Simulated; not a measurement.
BiAu$_{2}$: single-point calculation

System: BiAu$_{2}$ (P6/mmm, 3 atoms in the cell).
Method: DFT, PBE, plane waves, PAW, Ueff = 6 eV on Au d, no spin polarisation.

The structure was made by swapping elements on the sites of another compound; it need not be a known phase.

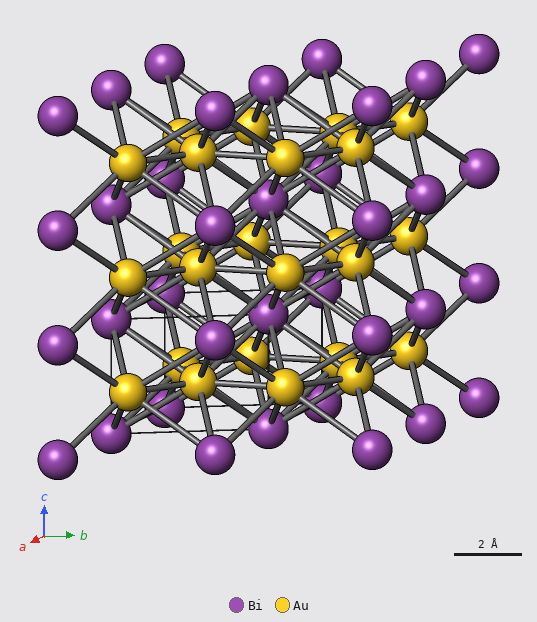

*The structure (ball-and-stick view of the cell of the calculation, repeated 2 × 2 × 3, seen slightly off an axis).*

### Summary

```json
{"quantity": "outcome", "value": "converged"}
{"quantity": "space group (tolerance 0.01 Å)", "value": "P6/mmm (191)"}
{"quantity": "electrons treated", "value": "53"}
{"quantity": "free energy", "value": "−38693.8083 eV"}
{"quantity": "Fermi energy", "value": "14.975 eV"}
{"quantity": "gap on the k-point mesh", "value": "none (metallic)"}
{"quantity": "pressure", "value": "2.52 GPa"}
{"quantity": "largest force (length of the vector)", "value": "under 0.001 eV/Å"}
{"quantity": "hardware", "value": "1 thread of Intel Xeon (Granite Rapids), 192 GiB of memory available, shared host"}
{"quantity": "wall time", "value": "16 s"}
{"quantity": "peak memory", "value": "0.82 GiB"}
```

### Remarks

Settings chosen away from the usual ones: scf.n_extra_bands set to 32; hamiltonian.hubbard set to {"sites": [{"species": "Au", "l": "d", "u_eff": 6.0}], "double_counting": "fll"}. Spin–orbit coupling is left out, which matters for Au and Bi.

### The input
```yaml
crystal:
  lattice:
    - [4.7755966315, 0.0, 0.0]
    - [-2.3877983157, 4.1357880011, 0.0]
    - [0.0, 0.0, 3.4758242549]
  atoms:
    - { symbol: Bi, position: [0.0, 0.0, 0.0] }
    - { symbol: Au, position: [0.3333333333, 0.6666666667, 0.5] }
    - { symbol: Au, position: [0.6666666667, 0.3333333333, 0.5] }
basis:
  ecutwfc: 420
kpoints:
  mp_grid: { grid: [12, 12, 14] }
hamiltonian:
  xc: pbe
  hubbard: { sites: [{ species: Au, l: d, u_eff: 6.0 }], double_counting: fll }
scf:
  occupations: { method: gaussian, width: 0.1 }
  n_extra_bands: 32
output:
  forces: true
  eigenvalues: true
  stress: true
```

Launch command:
```bash
dft run input.yaml --threads 1 --pin off --max-ram 2560MiB --backend cpu --events-out ev --progress --plain --runs-dir out
```

### The program's output
```
Bi: projections on atomic orbitals take those of the free atom [Xe 4f14] 5d10 6s2 6p3, of charge +0.00 (hamiltonian.pseudopotentials.projection_atoms); the dataset's partial waves leave at most 4.7e-5 of an orbital's norm unspanned inside its sphere
Au: projections on atomic orbitals take those of the free atom [Kr 4d10 4f14] 5s2 5p6 5d10 6s1, of charge +0.00 (hamiltonian.pseudopotentials.projection_atoms); the dataset's partial waves leave at most 9.9e-5 of an orbital's norm unspanned inside its sphere
scf.n_extra_bands = 32 over 27 filled bands (N_el = 53.0): the run solves 59 bands
Engine: dft, x86_64-unknown-linux-gnu
Pseudopotentials: kind: paw
Pseudopotential: Bi, paw, valence charge 15, recommended cutoff 420 eV (normal), Bi.paw
Pseudopotential: Au, paw, valence charge 19, recommended cutoff 420 eV (normal), Au.paw
Functional definition: PBE
  parameter kappa = 0.804
  parameter beta = 0.06672455060314922
  exchange = pbe_x(kappa = kappa, mu = beta*pi^2/3)
  correlation = pbe_c(beta = beta)
Crystal: 3 atoms, lattice volume = 68.651 Å³
Basis set: ecut = 420 eV, 1301 PW (Γ), exchange–correlation on 64×64×48 points (8 copies of the dense FFT grid, shifted against one another)
Bands: 59, of which v1, the nominal top of the filled ones, is band 27 counted from 1 (26 counted from 0)
Symmetry: 24 space group operations
Space group: P6/mmm (ITA 191), of the structure as read, at distance tolerance 4.1e-5 Å
k-points: 152 of 2016
Non-local potential: Bi, projectors of the file, l = 0: 2, l = 1: 2, l = 2: 2, l = 3: 2
Non-local potential: Au, projectors of the file, l = 0: 3, l = 1: 2, l = 2: 2, l = 3: 1
PAW form: soft (Blöchl's): semilocal exchange-correlation on the pseudo side does not see the compensation charge
PAW one-centre angular grid: Bi, 590 points (default); XC on 64 Gauss nodes
PAW one-centre angular grid: Au, 590 points (default); XC on 64 Gauss nodes
Initial density: superposition of atomic densities (chi_scale 0.1, normalization cell, long waves kept (reshape's long-wave potential 0.00 eV rms))
Initial wavefunctions: pseudopotential atomic-orbital guess
Functional: x = pbe(κ = 0.804, μ = 0.2195149727645171), c = pbe(β = 0.06672455060314922)
SCF iter   1: F=—  HF=-38694.916026 eV  |F-HF|=—  |Δ(HF+E_count)|=         —  Δρ=5.96e-2  dr2=4.00e0  ethr=3.10e-3  ⟨swp⟩=5.4  Hψ=37009  notcnv=0  defer=3150
preconditioner: auto → Kerker (q_TF=auto, 2.613 Å⁻¹)  [metal: Δε(μ)=0.010 eV  Ē_g=27.816 eV  σ=0.100 eV  W_gap=0.05  n_scr=20 (ndim 8)  ℏωp=27.3 eV  f_vac=0.000  D(μ)=1.35/eV (n_scr^D=8)]
SCF iter   2: F=—  HF=-38693.999372 eV  |F-HF|=—  |Δ(HF+E_count)|=   9.17e-1  Δρ=2.37e-2  dr2=7.22e-1  ethr=3.10e-3  ⟨swp⟩=2.9  Hψ=12854  notcnv=0  defer=4075
SCF iter   3: F=—  HF=-38693.813159 eV  |F-HF|=—  |Δ(HF+E_count)|=   1.86e-1  Δρ=7.09e-3  dr2=4.42e-2  ethr=1.36e-3  ⟨swp⟩=2.1  Hψ=8359  notcnv=0  defer=4077
SCF iter   4: F=—  HF=-38693.808476 eV  |F-HF|=—  |Δ(HF+E_count)|=   4.68e-3  Δρ=1.26e-3  dr2=1.01e-3  ethr=8.33e-5  ⟨swp⟩=2.0  Hψ=10619  notcnv=0  defer=4062
SCF iter   5: F=—  HF=-38693.808383 eV  |F-HF|=—  |Δ(HF+E_count)|=   9.30e-5  Δρ=3.17e-4  dr2=1.39e-4  ethr=1.91e-6  ⟨swp⟩=2.1  Hψ=7804  notcnv=0  defer=4062
SCF iter   6: F=—  HF=-38693.808357 eV  |F-HF|=—  |Δ(HF+E_count)|=   2.66e-5  Δρ=6.10e-5  dr2=5.26e-6  ethr=2.62e-7  ⟨swp⟩=2.0  Hψ=6648  notcnv=0  defer=4062
SCF iter   7: F=—  HF=-38693.808342 eV  |F-HF|=—  |Δ(HF+E_count)|=   1.49e-5  Δρ=2.12e-5  dr2=4.93e-7  ethr=9.92e-9  ⟨swp⟩=2.1  Hψ=6958  notcnv=0  defer=4062
SCF iter   8: F=-38693.808342 eV  HF=-38693.808342 eV  |F-HF|=7.82e-9  |Δ(HF+E_count)|=   2.81e-8  Δρ=5.40e-6  dr2=2.01e-8  ethr=1.89e-10  ⟨swp⟩=15.4  Hψ=68739  notcnv=0
SCF 1 converged in 8 iterations: F = -38693.808342 eV  dr2 = 2.01e-8
  greatest PAW one-centre occupation: 1.000 electrons in one spin orbital (limit 2), on the Au atom at site 2 (counted from 0), in its partial waves of l = 0
```

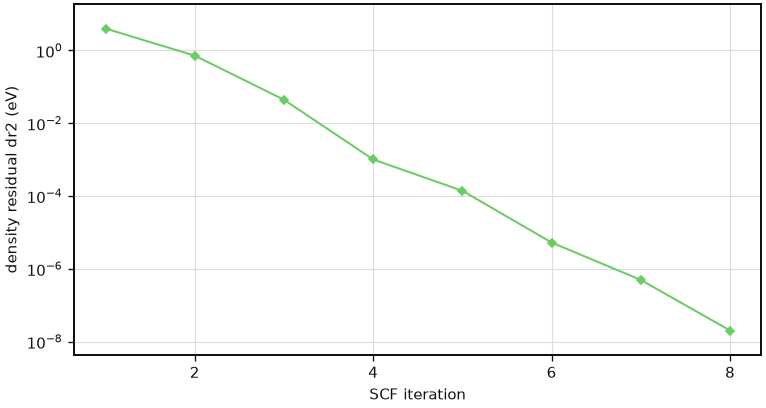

*Convergence of the self-consistent field: density residual dr2 against the SCF iteration.*

The residual falls at every step.

```
SCF converged after 8 iterations
Free energy (F): -38693.808342 eV
Harris-Foulkes:  -38693.808342 eV  (|F-HF|=7.82e-9)
Internal energy: -38693.800447 eV  (E = F + TS)
E sigma→0 (E₀):  -38693.804394 eV
Entropy (-TS):   -0.007895 eV (-2.632 meV/atom)
Fermi energy:    14.974738 eV
--- Per-component energies (eV) ---
  E_band       = -681.840599
  E_kinetic    = 1515.975083
  E_local      = -5672.733722  (includes V_loc(G=0)·N_el)
  E_nonlocal   = 711.023860
  E_hartree    = 2264.499567
  E_xc         = -607.808768
  E_vxc        = -695.065340  (∫ρ·V_xc dr)
  E_hubbard    = 0.926858  (on-site DFT+U / exact-exchange correction)
  E_vhub       = -57.204074  (the Hubbard potential's part of the band-sum identity)
  E_paw        = -30078.521224  (= ΣΔE_a)
  E_vpaw       = -1012.840030  (= ΣTr[D̂ρ^β])
  E_aug_tail   = 0.002407  (compensation charges beyond the density's cutoff)
  E_ewald      = -6827.164508
  E_smearing   = -0.007895  (= −TS)
  E_closure    = 0.000000  (closes the sum)
  Σ components = -38693.808342   (vs F -38693.808342, Δ=0.00e0)
--- Forces (eV/Å), atoms counted from 1 ---
  atom   1  Bi     0.00000000    -0.00000000     0.00000000
  atom   2  Au     0.00000000     0.00000000     0.00000000
  atom   3  Au    -0.00000000    -0.00000000     0.00000000
  max |Σ_I F_I| component: 2.10e-30 eV/Å
--- Stress (GPa, compression-positive) ---
        3.052768       0.000000       0.000000
        0.000000       3.052768       0.000000
        0.000000       0.000000       1.457792
  P = ⅓ Tr σ = 2.5211 GPa (25.211 kbar)
--- Band table (eV; the first three rows and the last of 152) ---
  k-point 0: bands = ["-89.3680", "-89.3583", "-40.9488", "-40.9488", "-40.8155", "-40.8124", "-40.8124", "-40.7894", "-8.1474", "-8.0445", "-8.0445", "-8.0293", "-8.0293", "2.7670", "7.6769", "8.2382", "8.2382", "8.4632", "8.4632", "8.6891", "8.6891", "9.0334", "9.8460", "9.8460", "11.8362", "15.7206", "15.7206", "17.1501", "18.2513", "18.2513", "18.6113", "23.1482", "26.1129", "27.8400", "27.8400", "29.6799", "29.6799", "29.8766", "29.8766", "30.6000", "31.2382", "31.7726", "32.6792", "32.6792", "33.0459", "33.0459", "35.5069", "37.4010", "37.4010", "37.7884", "39.4069", "39.5371", "39.5371", "40.0824", "40.9870", "42.4927", "42.6000", "42.6000", "43.5372"]
  k-point 1: bands = ["-89.3681", "-89.3581", "-40.9487", "-40.9487", "-40.8161", "-40.8124", "-40.8124", "-40.7899", "-8.1396", "-8.0447", "-8.0447", "-8.0320", "-8.0320", "2.8266", "7.6942", "8.2556", "8.2556", "8.4544", "8.4544", "8.6642", "8.6642", "9.0918", "9.8184", "9.8184", "11.8183", "15.7603", "15.7603", "16.8134", "18.3472", "18.3472", "18.6448", "23.6762", "25.4470", "27.2516", "27.2516", "29.2520", "29.2520", "30.3271", "30.4574", "30.4574", "30.6599", "32.5101", "33.1695", "33.1695", "33.2833", "33.2833", "36.4363", "37.3393", "37.3393", "37.6792", "39.4081", "39.4081", "39.4176", "39.6404", "40.6709", "42.6155", "42.6410", "42.6410", "43.8189"]
  k-point 2: bands = ["-89.3682", "-89.3577", "-40.9486", "-40.9486", "-40.8178", "-40.8124", "-40.8124", "-40.7914", "-8.1179", "-8.0450", "-8.0450", "-8.0396", "-8.0396", "3.0031", "7.7287", "8.3058", "8.3058", "8.4143", "8.4143", "8.6128", "8.6128", "9.2604", "9.7403", "9.7403", "11.7543", "15.8737", "15.8737", "16.1109", "18.6214", "18.6215", "18.7490", "24.0044", "24.9995", "26.2320", "26.2320", "28.3779", "28.3779", "28.6071", "30.8394", "31.4461", "31.4461", "33.9991", "33.9991", "34.1077", "34.2286", "34.2286", "37.1644", "37.1644", "37.3907", "38.0037", "38.6598", "39.1322", "39.1322", "39.6579", "40.0232", "42.7476", "42.7476", "42.8735", "44.5429"]
  k-point 151: bands = ["-89.3637", "-89.3637", "-40.9588", "-40.8783", "-40.8783", "-40.8134", "-40.8134", "-40.7964", "-8.0808", "-8.0808", "-8.0373", "-8.0373", "-7.9885", "4.2846", "7.0627", "8.0824", "8.0824", "8.2356", "8.2356", "9.0400", "9.8167", "9.9791", "9.9791", "10.8355", "11.7065", "13.9993", "13.9993", "14.5407", "14.5407", "21.2189", "21.2189", "22.5557", "24.7384", "24.7384", "25.9179", "30.4684", "30.7059", "30.7059", "30.9037", "30.9037", "32.2671", "32.9250", "33.1168", "33.1168", "34.0189", "35.5516", "35.5516", "36.1936", "36.9744", "36.9744", "39.6034", "40.6199", "40.6199", "42.1384", "42.6582", "42.6582", "43.0278", "43.0278", "43.1275"]
Occupation matrices written to [file]
```

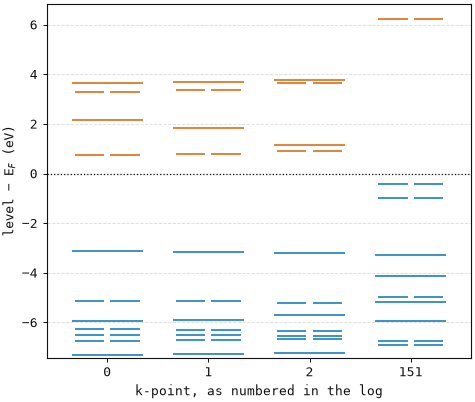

*Kohn–Sham levels near the Fermi level (dotted) at the few k-points that the log prints; levels within 0.02 eV of each other stand side by side.*

The system is metallic on the full mesh.
